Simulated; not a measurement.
**Na2Ti: single-point calculation**

- system: Na2Ti (Fd-3m, 6 atoms in the cell)
- method: DFT PBE, scalar-relativistic, plane waves, PAW, no spin polarisation

The structure was made by swapping elements on the sites of another compound; it need not be a known phase. It belongs to a series of runs on one base structure; here: cubic Laves (C15) type (Fd-3m, No. 227). Figures and captions count atoms from 1; the log counts them from 0 in places.

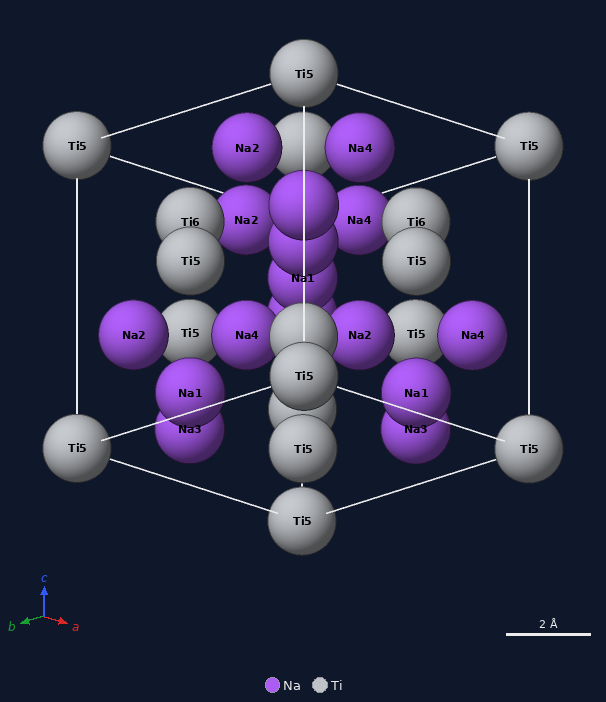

The structure (spheres-only view of the cell 4 times as large as that of the calculation, set on its symmetry axes, seen at an oblique angle; atoms are numbered from 1 in the order of the input).

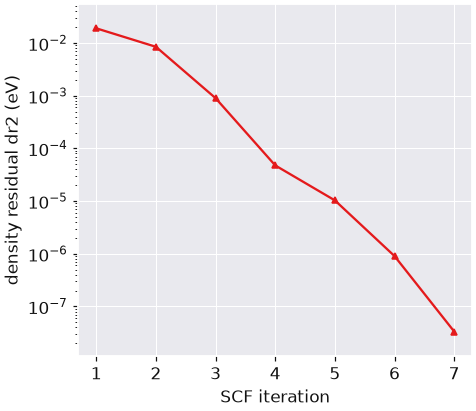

Convergence of the self-consistent field: density residual dr2 against the SCF iteration. The residual falls at every step.

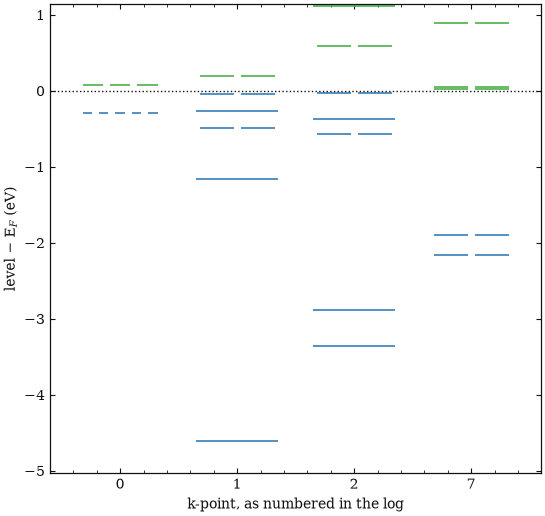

Kohn–Sham levels near the Fermi level (dotted) at the few k-points that the log prints; levels within 0.02 eV of each other stand side by side. The system is metallic on the full mesh.

These pictures come from the run below.

The input
```yaml
crystal:
  lattice:
    - [0.0, 3.8359988066, 3.8359988066]
    - [3.8359988066, 0.0, 3.8359988066]
    - [3.8359988066, 3.8359988066, 0.0]
  atoms:
    - { symbol: Na, position: [0.625, 0.625, 0.625] }
    - { symbol: Na, position: [0.125, 0.625, 0.625] }
    - { symbol: Na, position: [0.625, 0.625, 0.125] }
    - { symbol: Na, position: [0.625, 0.125, 0.625] }
    - { symbol: Ti, position: [0.0, 0.0, 0.0] }
    - { symbol: Ti, position: [0.25, 0.25, 0.25] }
basis:
  ecutwfc: 420
kpoints:
  mp_grid: { grid: [4, 4, 4] }
hamiltonian:
  xc: pbe
scf:
  occupations: { method: gaussian, width: 0.1 }
  lower_state_search: "off"
output:
  forces: true
  stress: true
  eigenvalues: true
```

Run as:
```bash
dft run input.yaml --threads 1 --pin off --max-ram 2560MiB --backend cpu --events-out ev --progress --plain --runs-dir out
```

Log
```
Engine: dft, x86_64-unknown-linux-gnu
Pseudopotentials: kind: paw
Pseudopotential: Na, paw, valence charge 9, recommended cutoff 420 eV (normal), Na.paw
Pseudopotential: Ti, paw, valence charge 12, recommended cutoff 420 eV (normal), Ti.paw
Functional definition: PBE
  parameter kappa = 0.804
  parameter beta = 0.06672455060314922
  exchange = pbe_x(kappa = kappa, mu = beta*pi^2/3)
  correlation = pbe_c(beta = beta)
Crystal: 6 atoms, lattice volume = 112.893 Å³
Basis set: ecut = 420 eV, 2229 PW (Γ), exchange–correlation on 80×80×80 points (8 copies of the dense FFT grid, shifted against one another)
Bands: 36, of which v1, the nominal top of the filled ones, is band 30 counted from 1 (29 counted from 0)
Symmetry: 48 space group operations
Space group: Fd-3m (ITA 227), of the structure as read, at distance tolerance 4.8e-5 Å
k-points: 8 of 64
Non-local potential: Na, projectors of the file, l = 0: 3, l = 1: 2, l = 2: 1
Non-local potential: Ti, projectors of the file, l = 0: 3, l = 1: 2, l = 2: 3, l = 3: 1
PAW form: soft (Blöchl's): semilocal exchange-correlation on the pseudo side does not see the compensation charge
PAW one-centre angular grid: Na, 110 points (default); XC on 64 Gauss nodes
PAW one-centre angular grid: Ti, 590 points (default); XC on 64 Gauss nodes
Initial density: superposition of atomic densities (neutral atoms: chi_scale 0, normalization atom), corrected by the library's trained network
Initial wavefunctions: pseudopotential atomic-orbital guess
Functional: x = pbe(κ = 0.804, μ = 0.2195149727645171), c = pbe(β = 0.06672455060314922)
SCF iter   1: F=—  HF=-10938.425590 eV  |F-HF|=—  |Δ(HF+E_count)|=         —  Δρ=4.14e-3  dr2=1.90e-2  ethr=1.77e-3  ⟨swp⟩=5.8  Hψ=1100  notcnv=0
preconditioner: auto → Kerker (q_TF=auto, 2.455 Å⁻¹)  [metal: Δε(μ)=0.012 eV  Ē_g=2.076 eV  σ=0.100 eV  W_gap=0.07  n_scr=26 (ndim 8)  ℏωp=12.1 eV  f_vac=0.000  D(μ)=22.00/eV (n_scr^D=410)]
SCF iter   2: F=—  HF=-10938.422547 eV  |F-HF|=—  |Δ(HF+E_count)|=   3.04e-3  Δρ=2.45e-3  dr2=8.47e-3  ethr=3.17e-5  ⟨swp⟩=1.2  Hψ=362  notcnv=0
SCF iter   3: F=—  HF=-10938.420909 eV  |F-HF|=—  |Δ(HF+E_count)|=   1.64e-3  Δρ=5.50e-4  dr2=8.97e-4  ethr=1.41e-5  ⟨swp⟩=2.0  Hψ=338  notcnv=0
SCF iter   4: F=—  HF=-10938.420688 eV  |F-HF|=—  |Δ(HF+E_count)|=   2.21e-4  Δρ=2.19e-4  dr2=4.75e-5  ethr=1.50e-6  ⟨swp⟩=3.0  Hψ=472  notcnv=0
SCF iter   5: F=—  HF=-10938.420675 eV  |F-HF|=—  |Δ(HF+E_count)|=   1.28e-5  Δρ=8.33e-5  dr2=1.03e-5  ethr=7.92e-8  ⟨swp⟩=2.0  Hψ=490  notcnv=0
SCF iter   6: F=—  HF=-10938.420675 eV  |F-HF|=—  |Δ(HF+E_count)|=   2.33e-7  Δρ=2.58e-5  dr2=9.03e-7  ethr=1.72e-8  ⟨swp⟩=2.0  Hψ=313  notcnv=0
SCF iter   7: F=-10938.420675 eV  HF=-10938.420675 eV  |F-HF|=6.51e-9  |Δ(HF+E_count)|=   1.07e-8  Δρ=5.32e-6  dr2=3.34e-8  ethr=1.67e-10  ⟨swp⟩=3.6  Hψ=1135  notcnv=0
SCF 1 converged in 7 iterations: F = -10938.420675 eV  dr2 = 3.34e-8
  greatest PAW one-centre occupation: 1.000 electrons in one spin orbital (limit 2), on the Na atom at site 3 (counted from 0), in its partial waves of l = 1
SCF converged after 7 iterations
Free energy (F): -10938.420675 eV
Harris-Foulkes:  -10938.420675 eV  (|F-HF|=6.51e-9)
Internal energy: -10938.309785 eV  (E = F + TS)
E sigma→0 (E₀):  -10938.365230 eV
Entropy (-TS):   -0.110890 eV (-18.482 meV/atom)
Fermi energy:    7.781619 eV
--- Per-component energies (eV) ---
  E_band       = -1185.544534
  E_kinetic    = 1029.110414
  E_local      = -6685.165741  (includes V_loc(G=0)·N_el)
  E_nonlocal   = 484.852563
  E_hartree    = 2464.514120
  E_xc         = -349.749013
  E_vxc        = -442.803739  (∫ρ·V_xc dr)
  E_paw        = -3148.271550  (= ΣΔE_a)
  E_vpaw       = -500.562063  (= ΣTr[D̂ρ^β])
  E_aug_tail   = 0.000196  (compensation charges beyond the density's cutoff)
  E_ewald      = -4733.600774
  E_smearing   = -0.110890  (= −TS)
  E_closure    = 0.000000  (closes the sum)
  Σ components = -10938.420675   (vs F -10938.420675, Δ=0.00e0)
--- Forces (eV/Å), atoms counted from 1 ---
  atom   1  Na     0.00000000    -0.00000000     0.00000000
  atom   2  Na     0.00000000     0.00000000     0.00000000
  atom   3  Na     0.00000000    -0.00000000     0.00000000
  atom   4  Na     0.00000000     0.00000000     0.00000000
  atom   5  Ti    -0.00000000    -0.00000000     0.00000000
  atom   6  Ti    -0.00000000     0.00000000    -0.00000000
  max |Σ_I F_I| component: 9.25e-18 eV/Å
--- Stress (GPa, compression-positive) ---
       11.339688       0.000000      -0.000000
        0.000000      11.339688       0.000000
        0.000000      -0.000000      11.339688
  P = ⅓ Tr σ = 11.3397 GPa (113.397 kbar)
--- Band table (eV; the first three rows and the last of 8) ---
  k-point 0: bands = ["-49.2980", "-49.2830", "-44.8356", "-44.7616", "-44.7616", "-44.7616", "-25.5729", "-25.5729", "-25.5729", "-25.5239", "-25.5239", "-25.5239", "-17.2382", "-16.8793", "-16.8793", "-16.8793", "-16.7449", "-16.7449", "-16.5875", "-16.5875", "-16.5875", "-16.5459", "-16.5459", "-16.5459", "2.6470", "7.4911", "7.4911", "7.4951", "7.4951", "7.4951", "7.8636", "7.8636", "7.8636", "9.3289", "9.3289", "10.4836"]
  k-point 1: bands = ["-49.2964", "-49.2845", "-44.8279", "-44.7694", "-44.7616", "-44.7616", "-25.5756", "-25.5756", "-25.5718", "-25.5250", "-25.5213", "-25.5213", "-17.1879", "-16.8743", "-16.8582", "-16.8582", "-16.7311", "-16.7311", "-16.6491", "-16.6036", "-16.6036", "-16.5651", "-16.5651", "-16.5458", "3.1703", "6.6209", "7.2894", "7.2894", "7.5112", "7.7328", "7.7328", "7.9773", "7.9773", "9.2581", "9.2581", "9.6178"]
  k-point 2: bands = ["-49.2942", "-49.2867", "-44.8172", "-44.7802", "-44.7616", "-44.7616", "-25.5780", "-25.5780", "-25.5700", "-25.5268", "-25.5190", "-25.5190", "-17.1262", "-16.8577", "-16.8372", "-16.8372", "-16.7338", "-16.6785", "-16.6785", "-16.6701", "-16.6701", "-16.5726", "-16.5726", "-16.5457", "4.4167", "4.8950", "7.2087", "7.2087", "7.4155", "7.7489", "7.7489", "8.3662", "8.3662", "8.8976", "8.9713", "8.9713"]
  k-point 7: bands = ["-49.2904", "-49.2904", "-44.7987", "-44.7987", "-44.7616", "-44.7616", "-25.5826", "-25.5826", "-25.5486", "-25.5486", "-25.5143", "-25.5143", "-17.0020", "-17.0020", "-16.7866", "-16.7866", "-16.7222", "-16.7222", "-16.6823", "-16.6823", "-16.6079", "-16.6079", "-16.5914", "-16.5914", "5.6161", "5.6161", "5.8785", "5.8785", "7.8108", "7.8108", "7.8368", "7.8368", "8.6703", "8.6703", "9.0313", "9.0313"]
```

Key numbers

| quantity | value |
| --- | --- |
| outcome | converged |
| space group (tolerance 0.01 Å) | Fd-3m (227) |
| electrons treated | 60 |
| free energy | −10938.4207 eV |
| Fermi energy | 7.782 eV |
| gap on the k-point mesh | none (metallic) |
| pressure | 11.34 GPa |
| largest force (length of the vector) | under 0.001 eV/Å |
| hardware | 1 thread of Intel Xeon (Granite Rapids), 96 GiB of memory available, shared host |
| wall time | 1.3 s |
| peak memory | 0.42 GiB |

The cell is under a pressure of 11.3 GPa at this level, so it is not at its equilibrium volume.
